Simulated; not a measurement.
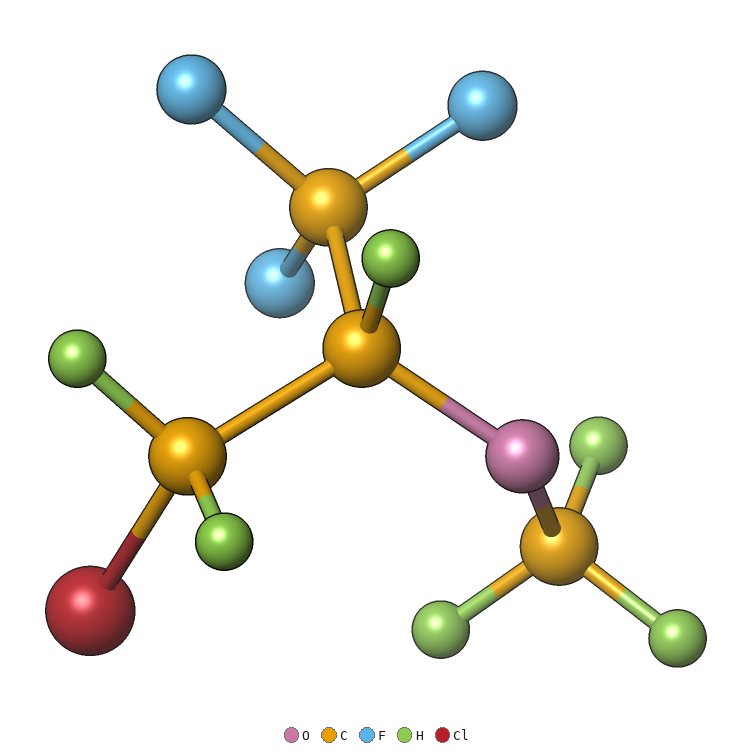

The picture shows a molecular structure as a ball-and-stick model. Every bond is drawn as one stick, whatever its order.

The geometry was computed by an optimisation with PBE0-D4/def2-TZVP. No frequency run is at hand to confirm it as a minimum.

What does the picture show?

The molecule is C₄H₆ClF₃O. This geometry has C1 symmetry. Coordination: 1 O bent; 4 C tetrahedral.

The parts below concern this one geometry. Atoms keep their numbers from picture to picture.

**Dipole moment**

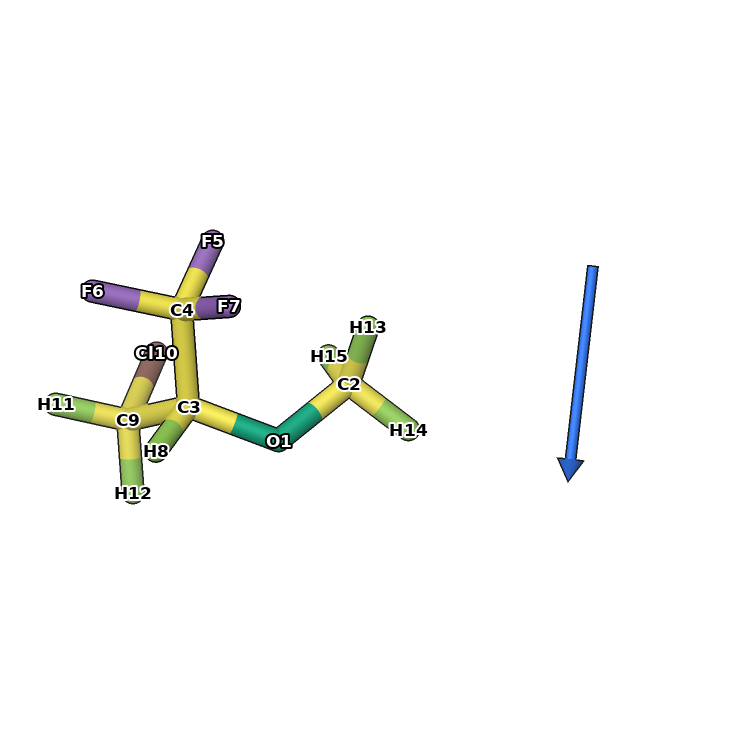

The arrow beside the molecule shows the direction of the dipole moment, from the negative to the positive end (its length means nothing). No frequency run is at hand to confirm it as a minimum. Properties computed with RKS PBE0-D4/def2-TZVP.

Estimate the dipole moment.

Answer. 1.51 D; it points from the side of F5 to the side of H12 (the outermost atoms at the two ends).

**Electronic properties**

No frequency run is at hand to confirm it as a minimum. Level of theory: RKS B3LYP-D4/def2-TZVPP.

Estimate the dispersion correction.

Answer. −59.5 kJ/mol.

**Charges**

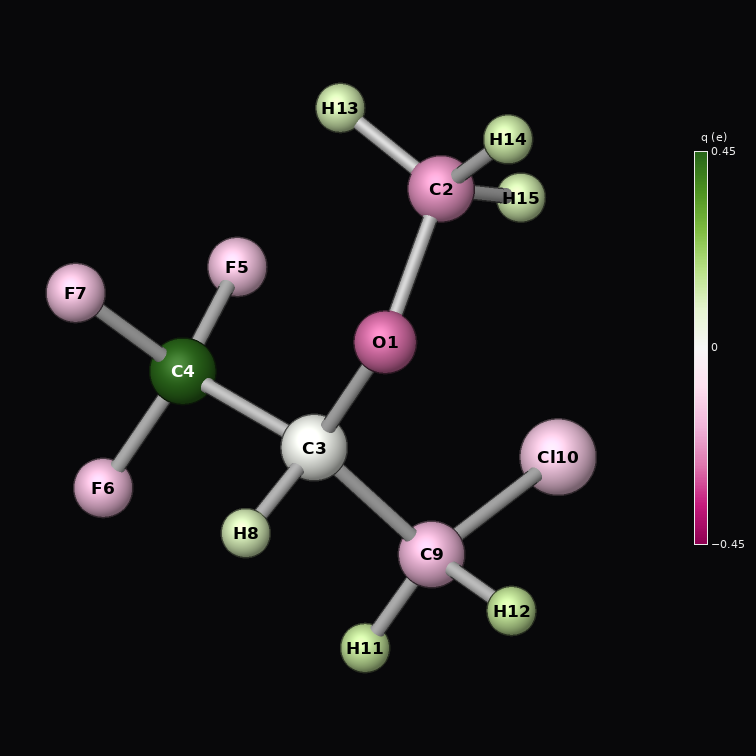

Atoms are coloured by their Mulliken charges. No frequency run is at hand to confirm it as a minimum. Level of theory: RKS PBE0-D4/def2-TZVP.

List the Mulliken charges.

```
atom  value (e)
  O1      −0.28
  C2      −0.23
  C3       0.02
  C4       0.44
  F5      −0.15
  F6      −0.16
  F7      −0.15
  H8       0.12
  C9      −0.17
Cl10      −0.14
 H11       0.15
 H12       0.16
 H13       0.13
 H14       0.14
 H15       0.13
```

Mulliken values depend strongly on the basis set and can even reverse the polarity of a bond.

Wall time of the runs with 15 atoms in the input: B3LYP-D4/def2-TZVPP, 13 s; PBE0-D4/def2-TZVP, 85 s. They ran on one NVIDIA H100 GPU, with 2 threads (processor not recorded). Each time covers all that its run computed. Some GPUs were shared, and the program was a development build.
